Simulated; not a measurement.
Run report: BSiH3ClO (charge −1), single-point calculation

System: BSiH3ClO, charge −1.
Method: B3LYP/def2-SVP, RKS.

The geometry was optimised with B3LYP/def2-SVP.

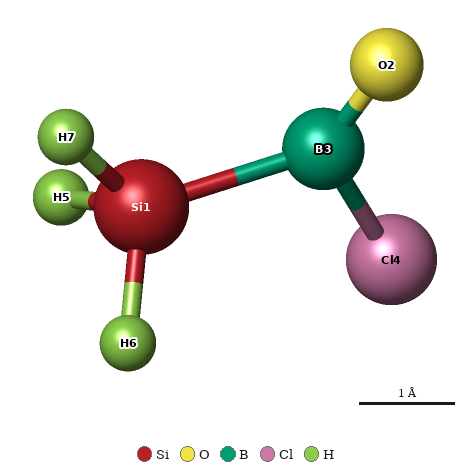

Fig. 1: The structure (ball-and-stick view, seen at a tilt; atoms are numbered from 1 in the order of the input).

**The input**
```yaml
crystal:
  periodic: [false, false, false]
  atoms:
    - symbol: Si
      position_ang: [-0.333451, 0.580429, 0.431590]
    - symbol: O
      position_ang: [-0.128110, -1.101641, -2.082572]
    - symbol: B
      position_ang: [0.277872, -0.818116, -0.933550]
    - symbol: Cl
      position_ang: [1.786406, -1.760304, -0.050285]
    - symbol: H
      position_ang: [-0.780499, 0.004963, 1.754288]
    - symbol: H
      position_ang: [0.734624, 1.572824, 0.825310]
    - symbol: H
      position_ang: [-1.495742, 1.453745, 0.009620]
basis:
  gaussian:
    orbitals: def2-SVP
total_charge: -1
hamiltonian:
  xc: {name: B3LYP}
```

Launched with:
```bash
dft run job.yaml --threads 1 --pin off --max-ram 3480MiB --events-out events.jsonl --progress --plain --runs-dir runs
```

**Log**
```
Functional definition: B3LYP
  name "B3LYP"
  parameter a0 = 0.2
  parameter ax = 0.72
  parameter ac = 0.81
  exchange = (1 - a0 - ax)*slater_x + ax*b88_x + a0*exact_x
  correlation = (1 - ac)*vwn_rpa_c + ac*lyp_c
749 factors; integrals over basis functions are off by at most 1.1e-3 eV
mean field evaluation 1: about -23166.1808 eV, gradient 3.4e1 eV
mean field evaluation 2: about -23152.3825 eV, gradient 9.0e1 eV
mean field evaluation 4: about -23168.5472 eV, gradient 1.6e0 eV
mean field evaluation 8: about -23168.6213 eV, gradient 1.6e-1 eV
mean field evaluation 16: about -23168.6214 eV, gradient 4.4e-5 eV
mean field -23168.62135236 eV, -851.4311304435 hartree, gradient 4.4e-5 eV, S^2 0.000000; 0 other end points of the search recorded, 0 dependent functions left out
reference -23168.62159811 eV, -851.4311394748 hartree; 24, 24 occupied and 55, 55 virtual orbitals, 749 factors
Total energy: -23168.62159811 eV, -851.4311394748 hartree
```

**Summary**

- outcome: converged
- total energy: −851.431139 hartree
- basis functions: 79
- SCF solution under orbital rotations: stable
- hardware: 1 thread of Arm Neoverse V2, 24 GiB of memory available, shared host
- wall time: 1.8 s
- peak memory: 0.13 GiB
